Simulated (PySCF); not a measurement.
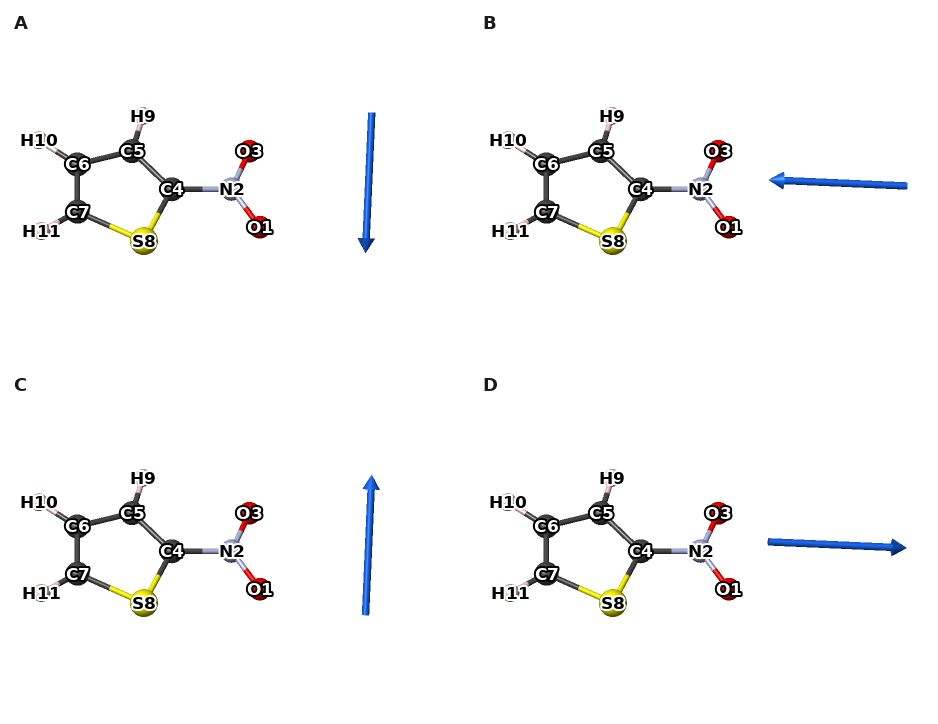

The same molecule four times, each with an arrow. The geometry was computed by an optimisation with PBE0-D3(BJ)/def2-SVP. No frequency run is at hand to confirm it as a minimum. Properties computed with PBE0/IGLO-III, gas phase (PySCF 2.14.0).

**Which arrow points along the dipole moment, from the negative to the positive end?**

B. The dipole moment is 4.81 D; it points from the side of O1, O3 to the side of H10, H11 (the outermost atoms at the two ends).

Time and hardware: the PBE0/IGLO-III NMR shielding run behind this (11 atoms in its input) took 47 s on one thread of Arm Neoverse V1, with a peak memory of 1.2 GiB. The host was shared with other jobs, which can slow a run.
